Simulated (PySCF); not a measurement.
# One shape, several levels: C3H4F2 (SMILES C/C(F)=C\F)

We compute a comparison of 6 runs (HF/STO-3G, HF/3-21G, HF/def2-SVP, B3LYP/6-31G*, TPSSh/6-31G*) of C3H4F2. 

The results are computed with PySCF 2.14.0.

## (1) Starting point

C3H4F2: 9 atoms, total charge 0, spin state singlet. SMILES: `C/C(F)=C\F`. The shape is that of a PBE0-D4/def2-TZVP optimisation.

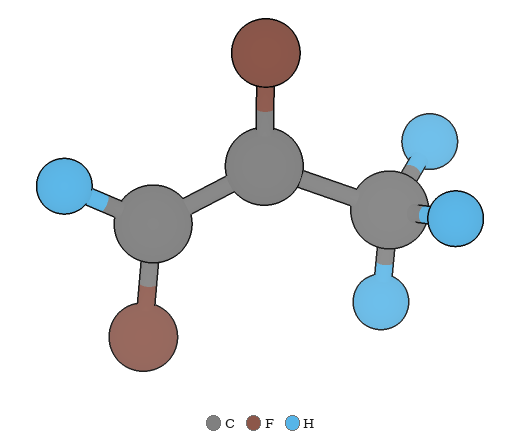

Viewed from a chosen angle; carbon grey, fluorine brown, hydrogen blue.

## (2) Energy and forces at HF/STO-3G (run 1)

File calc.py:

```python
# CC(F)=CF
from pyscf import gto

mol = gto.Mole()
mol.atom = '''
C   -0.083600  -0.905600  -0.707100
C    0.463600   0.193800   0.110900
F    1.803900   0.306600   0.067200
C   -0.190800   1.061800   0.864700
F   -1.525900   1.018200   0.962800
H   -1.168900  -0.934100  -0.623300
H    0.324300  -1.864700  -0.376800
H    0.189000  -0.770100  -1.757300
H    0.276900   1.847900   1.441900
'''
mol.basis = 'sto-3g'
mol.charge = 0
mol.max_memory = 1860
mol.verbose = 4
mol.build()

mf = mol.RHF()
mf.conv_tol = 1e-10
mf.kernel()
if not mf.converged:
    mf = mf.newton().run(mf.mo_coeff, mf.mo_occ)

e_final = mf.e_tot
print('Final energy', e_final)
grad = mf.nuc_grad_method().kernel()
dip = mf.dip_moment()
pop, q = mf.mulliken_pop()
```

Launch:

```console
OMP_NUM_THREADS=1 python calc.py
```

The program printed:

```text
PySCF version 2.14.0

[... 63 lines left out ...]
converged SCF energy = -310.571686566826
Final energy -310.5716865668263
[... 11 lines left out ...]
Dipole moment(X, Y, Z, Debye): -0.04129, -0.35788, -0.27996
[... 39 lines left out ...]
charge of    8H =      0.07633
```

Wall time 1.7 s (1 thread of Intel Xeon at 2.70GHz, shared host); peak memory 0.12 GiB.

## (3) Energy and forces at HF/3-21G (run 2)

File geometry.xyz:

```xyz
9

C     -0.083600    -0.905600    -0.707100
C      0.463600     0.193800     0.110900
F      1.803900     0.306600     0.067200
C     -0.190800     1.061800     0.864700
F     -1.525900     1.018200     0.962800
H     -1.168900    -0.934100    -0.623300
H      0.324300    -1.864700    -0.376800
H      0.189000    -0.770100    -1.757300
H      0.276900     1.847900     1.441900
```

File input.py:

```python
from pyscf import gto, scf

molecule = gto.Mole()
molecule.atom = 'geometry.xyz'
molecule.max_memory = 1860
molecule.basis = '3-21g'
molecule.verbose = 4
molecule.build()

myscf = scf.RHF(molecule)
myscf.conv_tol = 1e-10
myscf.kernel()
if not myscf.converged:
    myscf = myscf.newton().run(myscf.mo_coeff, myscf.mo_occ)

e_tot = myscf.e_tot
print('E(%s) = %.9f' % ('HF', e_tot))
grad = myscf.nuc_grad_method().kernel()
myscf.analyze()
```

Launch:

```console
OMP_NUM_THREADS=1 python input.py
```

The program printed:

```text
PySCF version 2.14.0

[... 79 lines left out ...]
One-electron Energy =                 -775.357558045582891
[... 9 lines left out ...]
MO #5   energy= -11.1882565910885  occ= 2
[... 7 lines left out ...]
MO #13  energy= -0.698313947600166 occ= 2
[... 7 lines left out ...]
MO #21  energy= 0.183053036370662  occ= 0
[... 7 lines left out ...]
MO #29  energy= 0.641442202867862  occ= 0
[... 7 lines left out ...]
MO #37  energy= 1.13608810809129   occ= 0
[... 7 lines left out ...]
MO #45  energy= 2.17128069806587   occ= 0
[... 7 lines left out ...]
MO #53  energy= 4.30541997603796   occ= 0
[... 65 lines left out ...]
Dipole moment(X, Y, Z, Debye): -0.06886, -0.53858, -0.42060
```

It took 1.8 s on 1 thread of Intel Xeon at 2.70GHz, shared host; peak memory 0.13 GiB.

Runs 3 to 5 aren't shown in full; the table further down has their settings and results.

## (4) Energy and forces at B3LYP/6-31G(d) (Cartesian functions) (run 6)

File run.py:

```python
from pyscf import gto, dft

molecule = gto.M(
    atom='''
C     -0.157981    -1.711336    -1.336225
C      0.876077     0.366229     0.209571
F      3.408877     0.579390     0.126990
C     -0.360560     2.006511     1.634046
F     -2.883533     1.924119     1.819428
H     -2.208901    -1.765193    -1.177866
H      0.612838    -3.523772    -0.712049
H      0.357158    -1.455278    -3.320816
H      0.523265     3.492025     2.724796
''',
    spin=0,
    unit='bohr',
    cart=True,
    verbose=3,
    max_memory=1860,
    basis='6-31g*',
)

mf = dft.RKS(molecule, xc='b3lyp')
mf.conv_tol = 1e-10
mf.grids.level = 5
mf.kernel()
if not mf.converged:
    mf = mf.newton().run(mf.mo_coeff, mf.mo_occ)

e_final = mf.e_tot
print('E = %.10f Eh' % e_final)
grad = mf.nuc_grad_method().kernel()
mf.analyze()
```

Launch:

```console
OMP_NUM_THREADS=1 python run.py
```

The program printed:

```text
converged SCF energy = -316.367339672292
[... 12 lines left out ...]
MO #3   energy= -10.2681131035859  occ= 2
[... 9 lines left out ...]
MO #13  energy= -0.478551677105893 occ= 2
[... 9 lines left out ...]
MO #23  energy= 0.117779472157632  occ= 0
[... 9 lines left out ...]
MO #33  energy= 0.57773097058331   occ= 0
[... 9 lines left out ...]
MO #43  energy= 0.96431491548879   occ= 0
[... 9 lines left out ...]
MO #53  energy= 1.44799185405801   occ= 0
[... 9 lines left out ...]
MO #63  energy= 1.97366284104902   occ= 0
[... 9 lines left out ...]
MO #73  energy= 2.54238548633509   occ= 0
[... 9 lines left out ...]
MO #83  energy= 4.88170005509498   occ= 0
[... 10 lines left out ...]
Dipole moment(X, Y, Z, Debye): -0.06899, -0.46647, -0.36328
```

Wall time 37 s (1 thread of Intel Xeon at 2.70GHz, shared host); peak memory 0.81 GiB.

## (5) The series

| run | level | integration grid | Cartesian functions | energy (Eh) | dipole moment (D) | HOMO energy (eV) | LUMO energy (eV) | wall time |
| --- | --- | --- | --- | --- | --- | --- | --- | --- |
| 1 | HF/STO-3G | – | no | -310.571687 | 0.46 | -7.46 | 8.53 | 1.7 s |
| 2 | HF/3-21G | – | no | -313.059723 | 0.69 | -9.95 | 4.98 | 1.8 s |
| 3 | HF/def2-SVP | – | no | -314.525028 | 0.70 | -10.11 | 4.74 | 7.5 s |
| 4 | B3LYP/6-31G* (spherical functions) | 5 | no | -316.363192 | 0.59 | -6.48 | 0.88 | 37 s |
| 5 | TPSSh/6-31G* (spherical functions) | 5 | no | -316.366829 | 0.58 | -5.99 | 0.63 | 50 s |
| 6 | B3LYP/6-31G* (Cartesian functions) | 5 | yes | -316.367340 | 0.60 | -6.49 | 0.87 | 37 s |

## (6) Summary of results

| quantity | value |
| --- | --- |
| run 6: total energy | -316.36734 Eh |
| run 6: dipole moment | 0.60 D |
| run 6: HOMO energy | -6.49 eV |
| run 6: LUMO energy | 0.87 eV |
| run 6: HOMO–LUMO gap | 7.36 eV |
| run 6: largest force on an atom | 0.571 eV/Å |

The dipole moment (its size) runs from 0.46 D (HF/STO-3G) to 0.70 D (HF/def2-SVP). The HOMO–LUMO gap runs from 6.62 eV (TPSSh/6-31G*) to 15.99 eV (HF/STO-3G). The two ends differ in method and basis. Totals of different functionals can't be ranked against each other. In run 1 the basis is minimal, so the values are rough. All runs together took 2.3 min, the longest 50 s.
